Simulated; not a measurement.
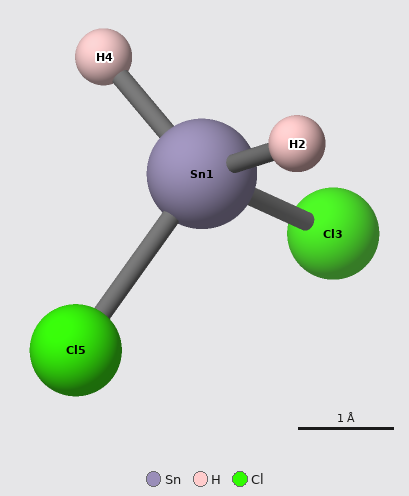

The starting structure (ball-and-stick view, seen at a tilt; atoms are numbered from 1 in the order of the input). Sticks mark near contacts. Bond lengths as drawn: Cl–Sn 2.34 Å and H–Sn 1.70 Å.

**Nudged elastic band of SnH$_{2}$Cl$_{2}$**

- system: SnH$_{2}$Cl$_{2}$
- method: RKS PBE0/def2-SVP

It belongs to a series of runs on one base structure; here: band between the two ends. Figures and captions count atoms from 1; the log counts them from 0 in places.

**Input file**
```yaml
crystal:
  periodic: [false, false, false]
  atoms:
    - { symbol: Sn, position_ang: [0.193584, 0.040229, 0.31512] }
    - { symbol: H, position_ang: [-0.002864, -0.07226, 2.002392] }
    - { symbol: Cl, position_ang: [2.492031, -0.026719, -0.138377] }
    - { symbol: H, position_ang: [-0.452687, 1.391365, -0.494159] }
    - { symbol: Cl, position_ang: [-0.753164, -1.879414, -0.639678] }
basis:
  gaussian: { orbitals: def2-SVP }
hamiltonian:
  xc: pbe0
neb:
  order_check: false
  images: 5
  f_tol: 0.03
  max_iterations: 60
  final_atoms:
    - { symbol: Sn, position_ang: [-0.73923459, 0.80274721, 0.68360173] }
    - { symbol: H, position_ang: [1.27100766, -1.04354163, 0.44691909] }
    - { symbol: Cl, position_ang: [2.03566981, -0.03351254, 0.85477805] }
    - { symbol: H, position_ang: [-0.36527291, 1.32714724, -0.97945054] }
    - { symbol: Cl, position_ang: [-0.72526997, -1.59963928, 0.03944967] }
  initial_path:
    images:
      - { positions_ang: [[0.193584, 0.040229, 0.31512], [-0.002864, -0.07226, 2.002392], [2.492031, -0.026719, -0.138377], [-0.452687, 1.391365, -0.494159], [-0.753164, -1.879414, -0.639678]] }
      - { positions_ang: [[0.12881126, 0.02666344, 0.21034519], [0.3069583, -0.04798133, 1.90317534], [2.49788321, -0.01650523, 0.14618604], [-0.57657452, 1.400254, -0.52142199], [-0.88017825, -1.90922988, -0.69298657]] }
      - { positions_ang: [[0.06403851, 0.01309789, 0.10557038], [0.6167806, -0.02370266, 1.80395867], [2.50373543, -0.00629146, 0.43074908], [-0.70046204, 1.409143, -0.54868499], [-1.0071925, -1.93904576, -0.74629515]] }
      - { positions_ang: [[-0.00073423, -0.00046767, 0.00079557], [0.92660289, 0.00057602, 1.70474201], [2.50958764, 0.0039223, 0.71531212], [-0.82434956, 1.418032, -0.57594798], [-1.13420675, -1.96886165, -0.79960372]] }
      - { positions_ang: [[-0.24690101, 0.26727062, 0.22839762], [1.04140448, -0.3474632, 1.2854677], [2.35161503, -0.00855598, 0.76180076], [-0.67132401, 1.38773708, -0.71044883], [-0.99789449, -1.84578752, -0.51991925]] }
      - { positions_ang: [[-0.4930678, 0.53500892, 0.45599967], [1.15620607, -0.69550242, 0.8661934], [2.19364242, -0.02103426, 0.80828941], [-0.51829846, 1.35744216, -0.84494969], [-0.86158223, -1.7227134, -0.24023479]] }
      - { positions_ang: [[-0.73923459, 0.80274721, 0.68360173], [1.27100766, -1.04354163, 0.44691909], [2.03566981, -0.03351254, 0.85477805], [-0.36527291, 1.32714724, -0.97945054], [-0.72526997, -1.59963928, 0.03944967]] }
```

Machine: 1 thread of Arm Neoverse V1, 24 GiB of memory available, shared host.

Command:
```bash
dft run input.yaml --threads 1 --pin off --max-ram 2048MiB --backend cpu --events-out ev --progress --plain --runs-dir out
```

**The program's output**
```
Engine: dft, aarch64-unknown-linux-gnu
Functional definition: PBE0
  parameter a = 0.25
  parameter kappa = 0.804
  parameter beta = 0.06672455060314922
  exchange = (1 - a)*pbe_x(kappa = kappa, mu = beta*pi^2/3) + a*exact_x
  correlation = pbe_c(beta = beta)
817 factors; integrals over basis functions are off by at most 3.3e-4 eV
mean field evaluation 1: about -30894.4140 eV, gradient 1.7e1 eV
mean field evaluation 2: about -30894.1014 eV, gradient 2.0e1 eV
mean field evaluation 4: about -30895.2170 eV, gradient 2.6e-1 eV
mean field evaluation 8: about -30895.2212 eV, gradient 2.4e-3 eV
mean field -30895.22121035 eV, -1135.3784379471 hartree, gradient 1.1e-5 eV, S^2 0.000000; 0 other end points of the search recorded, 0 dependent functions left out
the calculation of the forces begins
reference -30895.22123565 eV, -1135.3784388772 hartree; 29, 29 occupied and 43, 43 virtual orbitals, 817 factors
819 factors; integrals over basis functions are off by at most 1.1e-3 eV
mean field evaluation 16: about -30894.5081 eV, gradient 1.9e0 eV
mean field -30894.51777951 eV, -1135.3525873407 hartree, gradient 7.2e-6 eV, S^2 0.000000; 0 other end points of the search recorded, 0 dependent functions left out
[... from here on the field's lines of each further geometry are left out, up to the last ...]
NEB iter   1: max|band force component| = 3.781e0 eV/Å  barrier→ = 2.6954 eV  barrier← = 1.9920 eV  Δτ_max = 0.1974 Å  (163 SCF iters)
NEB iter   2: max|band force component| = 1.719e0 eV/Å  barrier→ = 1.9460 eV  barrier← = 1.2426 eV  Δτ_max = 0.1969 Å  (143 SCF iters)
NEB iter   3: max|band force component| = 1.647e0 eV/Å  barrier→ = 2.0376 eV  barrier← = 1.3342 eV  Δτ_max = 0.1961 Å  (133 SCF iters)
NEB iter   4: max|band force component| = 2.665e0 eV/Å  barrier→ = 2.0226 eV  barrier← = 1.3191 eV  Δτ_max = 0.0994 Å  (139 SCF iters)
NEB iter   5: max|band force component| = 8.980e-1 eV/Å  barrier→ = 1.7413 eV  barrier← = 1.0379 eV  Δτ_max = 0.1968 Å  (136 SCF iters)
NEB iter   6: max|band force component| = 3.305e0 eV/Å  barrier→ = 1.7864 eV  barrier← = 1.0829 eV  Δτ_max = 0.0982 Å  (144 SCF iters)
NEB iter   7: max|band force component| = 1.623e0 eV/Å  barrier→ = 1.7731 eV  barrier← = 1.0697 eV  Δτ_max = 0.2000 Å  (136 SCF iters)
NEB iter   8: max|band force component| = 4.828e-1 eV/Å  barrier→ = 1.8539 eV  barrier← = 1.1504 eV  CI = image 2  Δτ_max = 0.1999 Å  (142 SCF iters)
NEB iter   9: max|band force component| = 7.007e-1 eV/Å  barrier→ = 1.8532 eV  barrier← = 1.1497 eV  CI = image 2  Δτ_max = 0.1005 Å  (132 SCF iters)
NEB iter  10: max|band force component| = 3.454e-1 eV/Å  barrier→ = 1.8523 eV  barrier← = 1.1488 eV  CI = image 2  Δτ_max = 0.1993 Å  (126 SCF iters)
NEB iter  11: max|band force component| = 3.698e-1 eV/Å  barrier→ = 1.8519 eV  barrier← = 1.1485 eV  CI = image 2  Δτ_max = 0.1007 Å  (124 SCF iters)
NEB iter  12: max|band force component| = 2.745e-1 eV/Å  barrier→ = 1.8519 eV  barrier← = 1.1484 eV  CI = image 2  Δτ_max = 0.0994 Å  (111 SCF iters)
NEB iter  13: max|band force component| = 2.997e-1 eV/Å  barrier→ = 1.8518 eV  barrier← = 1.1484 eV  CI = image 2  Δτ_max = 0.0502 Å  (115 SCF iters)
NEB iter  14: max|band force component| = 5.438e-2 eV/Å  barrier→ = 1.8518 eV  barrier← = 1.1484 eV  CI = image 2  Δτ_max = 0.0980 Å  (111 SCF iters)
NEB iter  15: max|band force component| = 7.466e-1 eV/Å  barrier→ = 1.8518 eV  barrier← = 1.1484 eV  CI = image 2  Δτ_max = 0.0507 Å  (110 SCF iters)
NEB iter  16: max|band force component| = 3.306e-2 eV/Å  barrier→ = 1.8518 eV  barrier← = 1.1484 eV  CI = image 2  Δτ_max = 0.0593 Å  (111 SCF iters)
NEB iter  17: max|band force component| = 4.032e-2 eV/Å  barrier→ = 1.8518 eV  barrier← = 1.1484 eV  CI = image 2  Δτ_max = 0.0212 Å  (104 SCF iters)
the calculation of the forces begins
reference -30894.39693998 eV, -1135.3481465700 hartree; 29, 29 occupied and 43, 43 virtual orbitals, 822 factors
819 factors; integrals over basis functions are off by at most 8.6e-4 eV
mean field -30893.36936851 eV, -1135.3103840148 hartree, gradient 4.5e-5 eV, S^2 0.000000; 1 other end points of the search recorded, 0 dependent functions left out
the calculation of the forces begins
reference -30893.36939359 eV, -1135.3103849366 hartree; 29, 29 occupied and 43, 43 virtual orbitals, 819 factors
NEB iter  18: max|band force component| = 1.848e-2 eV/Å  barrier→ = 1.8518 eV  barrier← = 1.1484 eV  CI = image 2  Δτ_max = 0.0000 Å  (209 SCF iters)
```

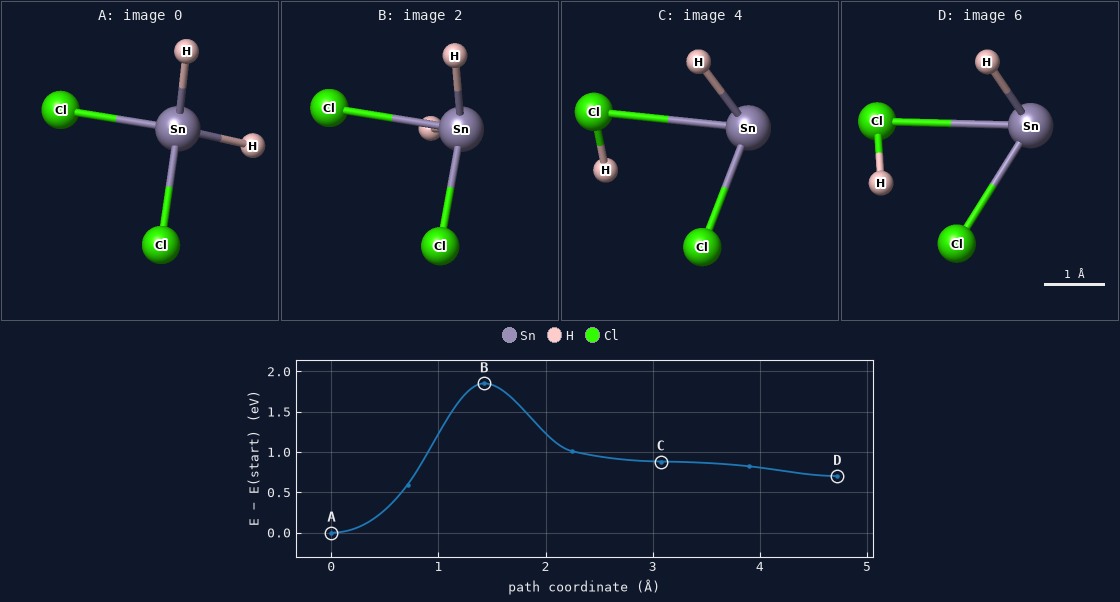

Images of the last band (counted from 0; ball-and-stick, seen at a tilt) above the energy along the path; the line is a cubic interpolation that uses the forces. The highest image is number 2, 1.852 eV above the start and 1.148 eV above the end (the climbing image); the end lies 0.703 eV above the start. The path is 4.72 Å long. The band converged in 18 iterations.

```
Total energy: -30893.36939359 eV, -1135.3103849366 hartree
Atom 0 at    -0.300519     0.079549     0.404785 Å, force    -0.000002    -0.000008    -0.000006 eV/Å
Atom 1 at     0.969585    -0.078010     1.648339 Å, force     0.000001    -0.000001    -0.000002 eV/Å
Atom 2 at     2.329462    -0.027062     0.514611 Å, force    -0.000001     0.000001     0.000002 eV/Å
Atom 3 at    -0.568406     1.335218    -0.746173 Å, force    -0.000000    -0.000001     0.000000 eV/Å
Atom 4 at    -0.953222    -1.856493    -0.776263 Å, force     0.000003     0.000008     0.000005 eV/Å
Dipole moment:    -0.377830     0.412627     0.290382 e Å
this run last wrote the band of iteration 18 to [file]
```

**The last band as extended XYZ (Å, eV, eV/Å)**
```
5
Properties=species:S:1:pos:R:3:forces:R:3 image=0 energy=-30895.22121
Sn    0.1936    0.0402    0.3151    0.0003  -0.0002  -0.0004
H    -0.0029   -0.0723    2.0024   -0.0001  -0.0001   0.0013
Cl    2.4920   -0.0267   -0.1384   -0.0008  -0.0009  -0.0003
H    -0.4527    1.3914   -0.4942   -0.0005   0.0009  -0.0006
Cl   -0.7532   -1.8794   -0.6397    0.0012   0.0003   0.0000
5
Properties=species:S:1:pos:R:3:forces:R:3 image=1 energy=-30894.62371
Sn    0.0348    0.0526    0.2974    0.9007  -0.0590  -0.2673
H     0.5007   -0.0864    1.9030   -1.1949  -0.0100   0.6531
Cl    2.4169   -0.0070    0.2317    0.2450   0.0260  -0.8244
H    -0.5696    1.3337   -0.6530   -0.0137  -0.0055   0.2550
Cl   -0.9059   -1.8397   -0.7339    0.0629   0.0485   0.1836
5
Properties=species:S:1:pos:R:3:forces:R:3 image=2 energy=-30893.36937
Sn   -0.3005    0.0795    0.4048    0.0000   0.0000   0.0000
H     0.9696   -0.0780    1.6483    0.0000   0.0000   0.0000
Cl    2.3295   -0.0271    0.5146    0.0000   0.0000   0.0000
H    -0.5684    1.3352   -0.7462    0.0000   0.0000   0.0000
Cl   -0.9532   -1.8565   -0.7763    0.0000   0.0000   0.0000
5
Properties=species:S:1:pos:R:3:forces:R:3 image=3 energy=-30894.21096
Sn   -0.7508    0.1549    0.4559   -0.2046   0.0334   0.0123
H     1.6008   -0.1760    1.7416    0.2628  -0.0356   0.0518
Cl    2.2345    0.0009    0.6258   -0.0454   0.0132   0.0756
H    -0.5959    1.2939   -0.8976    0.0012  -0.0234  -0.0885
Cl   -1.0117   -1.8205   -0.8804   -0.0139   0.0125  -0.0512
5
Properties=species:S:1:pos:R:3:forces:R:3 image=4 energy=-30894.33826
Sn   -0.9597    0.4219    0.4449   -0.0178   0.0040   0.0011
H     2.0140   -0.7380    1.6045    0.0076   0.0032  -0.0197
Cl    2.0219    0.1674    0.6853   -0.0023  -0.0044   0.0173
H    -0.4928    1.3175   -1.0282    0.0093  -0.0054  -0.0027
Cl   -1.1065   -1.7157   -0.6612    0.0031   0.0026   0.0039
5
Properties=species:S:1:pos:R:3:forces:R:3 image=5 energy=-30894.39692
Sn   -0.8911    0.6861    0.5497   -0.0046   0.0281  -0.0021
H     1.7491   -1.1162    0.9766   -0.0596  -0.0388  -0.0865
Cl    2.0694    0.1245    0.8130   -0.0007   0.0224   0.0547
H    -0.4548    1.3604   -1.0444    0.0011  -0.0047  -0.0153
Cl   -0.9958   -1.6015   -0.2496    0.0638  -0.0070   0.0492
5
Properties=species:S:1:pos:R:3:forces:R:3 image=6 energy=-30894.51778
Sn   -0.7392    0.8027    0.6836   -0.0044  -0.0077   0.0035
H     1.2710   -1.0435    0.4469    0.0206   0.0252   0.0025
Cl    2.0357   -0.0335    0.8548   -0.0192  -0.0236  -0.0066
H    -0.3653    1.3271   -0.9795    0.0044  -0.0038  -0.0033
Cl   -0.7253   -1.5996    0.0394   -0.0015   0.0099   0.0038
```

**Summary**

```json
{"quantity": "outcome", "value": "converged"}
{"quantity": "highest image above the start", "value": "1.852 eV"}
{"quantity": "highest image above the end", "value": "1.148 eV"}
{"quantity": "wall time", "value": "4.4 min"}
{"quantity": "peak memory", "value": "0.16 GiB"}
```

**Remarks**

Whether the highest image is a saddle point, and of what order, was not checked.
